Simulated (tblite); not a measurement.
C4H13Si2: geometry relaxation (part 1 of 2)

The run: geometry relaxation of C4H13Si2, multiplicity 2. Method and program: GFN2-xTB geometry optimisation, gas phase (tblite 0.8.0).

It belongs to a series of runs on one base structure; here: H removed from Si.

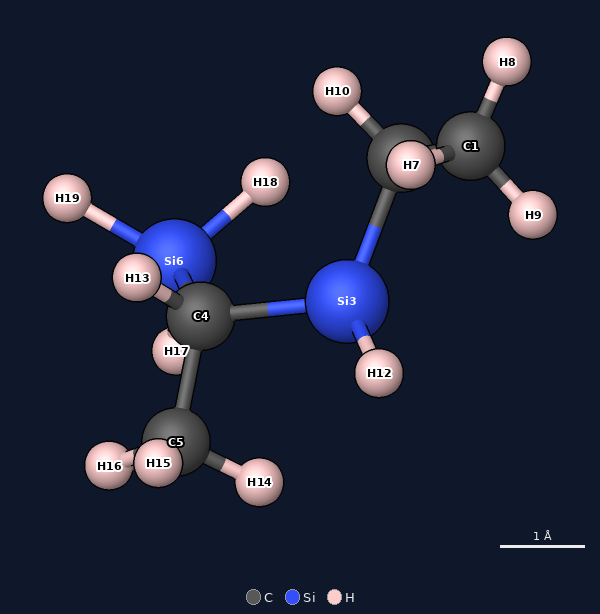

The starting structure (ball-and-stick view, seen at a tilt; atoms are numbered from 1 in the order of the input). Bond lengths as drawn: C–C 1.53 to 1.54 Å, C–H 1.10 to 1.13 Å, C–Si 1.83 to 1.86 Å and H–Si 1.44 to 1.48 Å.

## Summary

| quantity | value |
| --- | --- |
| outcome | converged |
| total energy | −505.3674 eV |
| hardware | 1 CPU thread, shared host |
| wall time | 1.3 s |
| peak memory | 0.18 GiB |

## The input
```
{"job": {"kind": "relax", "xc": "GFN2-xTB", "basis": "xTB"}, "charge": 0, "multiplicity": 2}
C      3.054400     0.174100     0.046800
C      1.677500     0.822500    -0.191300
Si     0.480300    -0.543200    -0.402700
C     -1.152500    -0.300500     0.427600
C     -1.976500    -1.541900     0.084400
Si    -2.057900     1.232500    -0.119700
H      2.917300    -0.452900     0.956400
H      3.851800     0.921700     0.194900
H      3.230500    -0.527200    -0.789200
H      1.445600     1.537500     0.621300
H      1.766300     1.369700    -1.151000
H      1.006500    -1.887000    -0.342000
H     -1.101800    -0.286500     1.556200
H     -1.609000    -1.842300    -0.939600
H     -1.641400    -2.338000     0.763700
H     -3.056700    -1.345300     0.127200
H     -3.067300     0.920000    -1.142100
H     -1.095600     2.167500    -0.741300
H     -2.681300     1.928500     1.032700
```

The first line tells a small driver script what to run in tblite; the rest is the geometry in Å.

Launch command:
```bash
OMP_NUM_THREADS=1 python <driver script> task.json out
```

## What the program printed
```
step      E/eV     max force
  0    -504.68762    2.184
  1    -504.88878    0.803
  2    -504.96564    0.568
  3    -505.01218    0.511
  4    -505.04974    0.481
  5    -505.07840    0.482
  6    -505.09803    0.380
  7    -505.11725    0.410
  8    -505.13738    0.413
  9    -505.15702    0.330
 10    -505.17187    0.287
 11    -505.18118    0.253
 12    -505.18921    0.219
 13    -505.19788    0.228
 14    -505.20662    0.256
 15    -505.21436    0.225
 16    -505.22027    0.147
 17    -505.22494    0.177
 18    -505.22880    0.167
 19    -505.23213    0.165
 20    -505.23602    0.158
 21    -505.24105    0.223
 22    -505.24662    0.231
 23    -505.25177    0.156
 24    -505.25614    0.134
 25    -505.25981    0.128
 26    -505.26342    0.186
 27    -505.26701    0.160
 28    -505.26982    0.110
 29    -505.27205    0.096
 30    -505.27429    0.139
 31    -505.27666    0.153
 32    -505.27912    0.117
 33    -505.28165    0.123
 34    -505.28437    0.124
 35    -505.28729    0.185
 36    -505.28986    0.170
 37    -505.29145    0.116
 38    -505.29324    0.095
 39    -505.29526    0.083
 40    -505.29721    0.121
 41    -505.29922    0.105
 42    -505.30059    0.088
 43    -505.30188    0.078
 44    -505.30328    0.092
 45    -505.30453    0.089
 46    -505.30541    0.073
 47    -505.30615    0.056
 48    -505.30708    0.073
 49    -505.30836    0.094
 50    -505.30982    0.086
 51    -505.31118    0.091
 52    -505.31233    0.082
 53    -505.31343    0.116
 54    -505.31458    0.085
 55    -505.31589    0.083
 56    -505.31662    0.079
 57    -505.31763    0.071
 58    -505.31839    0.061
 59    -505.31906    0.056
 60    -505.31968    0.059
 61    -505.32035    0.066
 62    -505.32094    0.054
 63    -505.32138    0.055
 64    -505.32179    0.053
 65    -505.32232    0.076
 66    -505.32302    0.078
 67    -505.32380    0.059
 68    -505.32457    0.071
 69    -505.32547    0.076
 70    -505.32679    0.119
 71    -505.32856    0.131
 72    -505.33014    0.096
 73    -505.33078    0.173
 74    -505.33253    0.072
 75    -505.33350    0.077
 76    -505.33570    0.087
 77    -505.33759    0.108
 78    -505.33885    0.105
 79    -505.33971    0.080
 80    -505.34056    0.063
 81    -505.34144    0.065
 82    -505.34233    0.082
 83    -505.34312    0.088
 84    -505.34373    0.056
 85    -505.34408    0.035
 86    -505.34426    0.030
 87    -505.34438    0.028
 88    -505.34455    0.025
 89    -505.34469    0.029
 90    -505.34484    0.027
 91    -505.34496    0.026
 92    -505.34507    0.027
 93    -505.34519    0.024
 94    -505.34532    0.023
 95    -505.34546    0.028
 96    -505.34561    0.031
 97    -505.34583    0.032
 98    -505.34612    0.032
 99    -505.34644    0.028
100    -505.34673    0.038
101    -505.34694    0.032
102    -505.34708    0.031
103    -505.34717    0.028
104    -505.34728    0.027
105    -505.34749    0.025
106    -505.34773    0.033
107    -505.34796    0.031
108    -505.34816    0.034
109    -505.34836    0.033
110    -505.34863    0.032
111    -505.34899    0.047
112    -505.34938    0.046
113    -505.34977    0.042
114    -505.35015    0.042
115    -505.35050    0.037
116    -505.35081    0.037
117    -505.35105    0.035
118    -505.35122    0.030
119    -505.35137    0.025
120    -505.35153    0.027
121    -505.35171    0.037
122    -505.35193    0.038
123    -505.35219    0.041
124    -505.35248    0.042
125    -505.35273    0.038
126    -505.35295    0.035
127    -505.35318    0.046
128    -505.35347    0.050
129    -505.35385    0.044
130    -505.35435    0.045
131    -505.35470    0.048
132    -505.35514    0.042
133    -505.35553    0.050
134    -505.35587    0.054
135    -505.35617    0.041
136    -505.35652    0.057
137    -505.35712    0.055
138    -505.35751    0.054
139    -505.35818    0.078
140    -505.35894    0.097
141    -505.35977    0.096
142    -505.36035    0.111
143    -505.36126    0.057
144    -505.36171    0.034
145    -505.36207    0.040
146    -505.36239    0.058
147    -505.36269    0.059
148    -505.36304    0.050
149    -505.36349    0.049
150    -505.36387    0.059
151    -505.36436    0.071
152    -505.36483    0.058
153    -505.36532    0.042
154    -505.36578    0.045
155    -505.36619    0.039
156    -505.36647    0.041
157    -505.36671    0.033
158    -505.36689    0.035
159    -505.36705    0.025
160    -505.36713    0.018
161    -505.36723    0.016
162    -505.36727    0.015
163    -505.36731    0.017
164    -505.36735    0.013
165    -505.36738    0.011
166    -505.36740    0.010
```

## Trajectory as extended XYZ (Å, eV, eV/Å), 12 of the 167 frames kept, from step=0 to step=166
```
19
Properties=species:S:1:pos:R:3:forces:R:3 step=0 energy=-504.68762
C     3.0544    0.1741    0.0468   -0.7070  -0.4470   0.5670
C     1.6775    0.8225   -0.1913    1.7110   1.3190  -0.3200
Si    0.4803   -0.5432   -0.4027   -0.4780  -0.6460  -0.7860
C    -1.1525   -0.3005    0.4276   -0.8290  -0.5350   1.6950
C    -1.9765   -1.5419    0.0844    0.8410  -0.4500  -0.7040
Si   -2.0579    1.2325   -0.1197   -0.2480   1.3660  -0.3330
H     2.9173   -0.4529    0.9564    0.6600   0.4500  -0.4360
H     3.8518    0.9217    0.1949   -0.3260  -0.6020  -0.2200
H     3.2305   -0.5272   -0.7892    0.4040   0.6080   0.4390
H     1.4456    1.5375    0.6213    0.0640  -0.3040  -0.4720
H     1.7663    1.3697   -1.1510   -0.1460   0.1760   0.6280
H     1.0065   -1.8870   -0.3420    0.1820  -0.4080   0.2110
H    -1.1018   -0.2865    1.5562    0.2280   0.1730  -0.8020
H    -1.6090   -1.8423   -0.9396   -1.1430   0.0290   0.8120
H    -1.6414   -2.3380    0.7637   -0.6340   0.0270  -0.2480
H    -3.0567   -1.3453    0.1272    0.5030  -0.5070  -0.0430
H    -3.0673    0.9200   -1.1421    0.0580  -0.0140   0.1500
H    -1.0956    2.1675   -0.7413   -0.1670  -0.0470   0.0980
H    -2.6813    1.9285    1.0327    0.0260  -0.1890  -0.2370
19
Properties=species:S:1:pos:R:3:forces:R:3 step=15 energy=-505.21436
C     3.1156    0.1904    0.0669    0.0240  -0.0680   0.0140
C     1.7642    0.8242   -0.2352    0.0870   0.0110   0.0370
Si    0.4538   -0.5265   -0.5494    0.0770  -0.1420  -0.0660
C    -1.2140   -0.3375    0.3595    0.0840  -0.2000   0.0590
C    -2.0503   -1.5988    0.1015   -0.0470  -0.0590  -0.0510
Si   -2.0810    1.2815   -0.1421    0.0010   0.0220  -0.0360
H     3.0568   -0.4038    0.9756    0.0630   0.0180   0.0460
H     3.8974    0.9402    0.1898   -0.0730   0.0040   0.0360
H     3.4125   -0.4739   -0.7407    0.0250   0.0030  -0.0550
H     1.4627    1.4403    0.6148   -0.0090   0.0630  -0.0460
H     1.8834    1.4891   -1.0926   -0.1160  -0.0040   0.0590
H     1.0185   -1.8505   -0.2286    0.0100  -0.0030  -0.0180
H    -1.0105   -0.3019    1.4353   -0.0060   0.0980   0.0320
H    -1.9255   -1.9351   -0.9272   -0.0910   0.0500  -0.0020
H    -1.7433   -2.4235    0.7459    0.1060   0.0890  -0.0210
H    -3.1139   -1.4429    0.2737   -0.0050   0.0990   0.0500
H    -3.0853    0.9615   -1.1446   -0.1150  -0.0110  -0.1360
H    -1.1237    2.2344   -0.6984    0.0810   0.0470  -0.0420
H    -2.7271    1.9421    0.9886   -0.0970  -0.0160   0.1400
19
Properties=species:S:1:pos:R:3:forces:R:3 step=30 energy=-505.27429
C     3.1588    0.2117    0.0848   -0.0150  -0.0250  -0.0220
C     1.7723    0.7674   -0.2080   -0.0570  -0.0090  -0.0420
Si    0.5067   -0.6164   -0.5751   -0.0780  -0.1120   0.0270
C    -1.1852   -0.3383    0.2820    0.0530  -0.0040   0.0400
C    -2.0896   -1.5629    0.1233    0.0490   0.0290   0.0110
Si   -2.0938    1.2711   -0.2100    0.0170   0.0040   0.0000
H     3.1464   -0.3980    0.9851    0.0220  -0.0030   0.0130
H     3.8848    1.0115    0.2193   -0.0110   0.0340   0.0520
H     3.4990   -0.4089   -0.7394    0.0190  -0.0510  -0.0430
H     1.4338    1.3629    0.6434    0.0010   0.0190  -0.0220
H     1.8413    1.4439   -1.0605   -0.0040   0.0670   0.0400
H     1.0753   -1.9322   -0.2118   -0.0670   0.0790   0.0020
H    -0.9682   -0.2285    1.3541    0.0110  -0.0550  -0.0050
H    -2.1906   -1.8343   -0.9265   -0.0150   0.0240   0.0410
H    -1.6826   -2.4209    0.6570    0.0480  -0.0150  -0.0590
H    -3.0854   -1.3733    0.5212   -0.0120   0.0110   0.0150
H    -3.1024    1.0160   -1.2408    0.0780  -0.0270  -0.0340
H    -1.1284    2.2682   -0.6846   -0.0580  -0.0110   0.0380
H    -2.8019    1.7701    0.9788    0.0190   0.0440  -0.0510
19
Properties=species:S:1:pos:R:3:forces:R:3 step=45 energy=-505.30453
C     3.1459    0.2191    0.0723   -0.0050  -0.0060   0.0040
C     1.7439    0.7403   -0.2134   -0.0100   0.0170  -0.0040
Si    0.4953   -0.6556   -0.5898    0.0160   0.0740  -0.0130
C    -1.1611   -0.3329    0.3021   -0.0270   0.0250  -0.0020
C    -2.0854   -1.5391    0.1533   -0.0630  -0.0240   0.0020
Si   -2.0576    1.2698   -0.2226   -0.0140   0.0030  -0.0170
H     3.1422   -0.4196    0.9520    0.0140  -0.0260   0.0230
H     3.8370    1.0418    0.2538   -0.0050  -0.0100   0.0010
H     3.5251   -0.3642   -0.7639   -0.0270   0.0170  -0.0250
H     1.3906    1.3052    0.6534    0.0090   0.0010   0.0130
H     1.7919    1.4517   -1.0372    0.0070   0.0150  -0.0400
H     1.0206   -1.9663   -0.1778    0.0410  -0.0420  -0.0010
H    -0.9152   -0.2331    1.3662   -0.0070  -0.0040   0.0540
H    -2.3445   -1.6950   -0.8934    0.0050  -0.0030   0.0510
H    -1.6087   -2.4487    0.5178    0.0020   0.0080  -0.0050
H    -3.0113   -1.3988    0.7121    0.0240  -0.0100  -0.0090
H    -2.9234    0.9421   -1.3571   -0.0060   0.0330  -0.0050
H    -1.1222    2.3210   -0.6309    0.0260  -0.0320   0.0520
H    -2.8730    1.7717    0.8957    0.0210  -0.0350  -0.0790
19
Properties=species:S:1:pos:R:3:forces:R:3 step=60 energy=-505.31968
C     3.1287    0.2193    0.0539   -0.0100   0.0130  -0.0100
C     1.7291    0.7627   -0.2097    0.0050  -0.0350  -0.0060
Si    0.4758   -0.6363   -0.5772    0.0410   0.0420  -0.0020
C    -1.1790   -0.3459    0.3340    0.0350   0.0250  -0.0150
C    -2.0996   -1.5552    0.1985    0.0030   0.0300   0.0080
Si   -2.0309    1.2579   -0.2520   -0.0010  -0.0100   0.0200
H     3.1264   -0.4682    0.8977   -0.0020   0.0280  -0.0030
H     3.8229    1.0296    0.2752   -0.0010  -0.0200   0.0100
H     3.5035   -0.3190   -0.8147   -0.0280   0.0140   0.0000
H     1.3905    1.3279    0.6643    0.0290  -0.0350  -0.0280
H     1.7812    1.4760   -1.0342   -0.0230  -0.0220   0.0220
H     1.0396   -1.9447   -0.1992   -0.0050  -0.0060  -0.0030
H    -0.9342   -0.2314    1.3973    0.0020   0.0080   0.0150
H    -2.4498   -1.6517   -0.8268   -0.0130  -0.0350   0.0020
H    -1.5862   -2.4787    0.4641    0.0020   0.0090   0.0200
H    -2.9675   -1.4531    0.8481   -0.0390  -0.0160  -0.0180
H    -2.7626    0.9727   -1.4870    0.0290   0.0060  -0.0250
H    -1.0212    2.2895   -0.4924   -0.0090   0.0320   0.0040
H    -2.9767    1.7578    0.7527   -0.0130  -0.0280   0.0090
```

Hardware used: one thread of Arm Neoverse V1. The machine was shared with other jobs.
